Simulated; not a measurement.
**MgZr2N2: a trial structure relaxed**

Aim: relax a trial structure of MgZr2N2 and see where it ends.

Program: an electronic-structure code. Level of theory: DFT PBE, scalar-relativistic, plane waves, PAW. These are calculated values, not measurements.

## (1) The starting structure

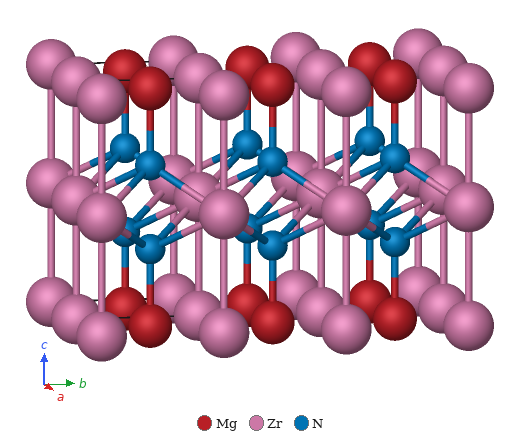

Start, viewed slightly off an axis; magnesium red, zirconium pink, nitrogen blue. 2×3×1 cells are drawn. Atoms on the faces are drawn again on the opposite ones.

Coordinates:

```
CELL_PARAMETERS angstrom
3.32975 0.00000 0.00000
0.00000 3.32975 0.00000
0.00000 0.00000 6.39210
ATOMIC_POSITIONS crystal
Mg 0.50000 0.50000 0.00000
Zr 0.00000 0.00000 0.50000
Zr 0.00000 0.00000 0.00000
N 0.50000 0.50000 0.67669
N 0.50000 0.50000 0.32331
```

Recipe of the guess: random cell by space group and Wyckoff sites (P4/mmm, No. 123). The dimensions are guesses.

## (2) The guess as it stands, on a coarse mesh

Contents of input.yaml:

```yaml
crystal:
  lattice:
    - [3.32975492, 0.0, 0.0]
    - [0.0, 3.32975492, 0.0]
    - [0.0, 0.0, 6.39210371]
  atoms:
    - { symbol: Mg, position: [0.5, 0.5, 0.0] }
    - { symbol: Zr, position: [0.0, 0.0, 0.5] }
    - { symbol: Zr, position: [0.0, 0.0, 0.0] }
    - { symbol: "N", position: [0.5, 0.5, 0.67669331] }
    - { symbol: "N", position: [0.5, 0.5, 0.32330669] }
basis:
  ecutwfc: 420
kpoints:
  mp_grid: { grid: [6, 6, 4] }
hamiltonian:
  xc: pbe
scf:
  occupations: { method: gaussian, width: 0.1 }
  lower_state_search: "off"
output:
  forces: true
  stress: true
  eigenvalues: true
```

The run is started by

```sh
> dft run input.yaml --threads 1 --pin off --max-ram 2560MiB --backend cpu --events-out ev --progress --plain --runs-dir out
```

The program printed (excerpt; [...] marks lines left out):

```text
[...]
SCF converged after 7 iterations
Free energy (F): -11053.840156 eV
[...]
E sigma→0 (E₀):  -11053.832580 eV
Entropy (-TS):   -0.015152 eV (-3.030 meV/atom)
Fermi energy:    13.256912 eV
[...]
--- Forces (eV/Å), atoms counted from 1 ---
  atom   1  Mg     0.00000000     0.00000000     0.00000000
  atom   2  Zr     0.00000000     0.00000000     0.00000000
  atom   3  Zr    -0.00000000     0.00000000     0.00000000
  atom   4  N      0.00000000     0.00000000     0.65440014
  atom   5  N      0.00000000     0.00000000    -0.65440014
[...]
--- Stress (GPa, compression-positive) ---
       12.852207       0.000000       0.000000
        0.000000      12.852207       0.000000
        0.000000       0.000000      -8.835598
  P = ⅓ Tr σ = 5.6229 GPa (56.229 kbar)
--- Band table (eV; the first three rows and the last of 30) ---
  k-point 0: bands = ["-62.4105", "-36.4558", "-35.9325", "-29.2956", "-29.2956", "-28.9763", "-14.5363", "-14.2534", "-14.2534", "-14.0082", "-14.0082", "-13.8616", "-1.5683", "0.2272", "6.6170", "10.2428", "10.4992", "10.9813", "10.9813", "11.2985", "11.2985", "12.1877", "12.2634", [...]
[...]
```

Wall time 2.6 s (1 thread of Intel Xeon Platinum 8488C (Sapphire Rapids), shared host); peak memory 0.4 GiB.

Read-out: pressure 5.6 GPa, largest force 0.65 eV/Å, gap on this mesh none (metal). A cheap, loose relaxation comes first.

[end of part 1 of 4]
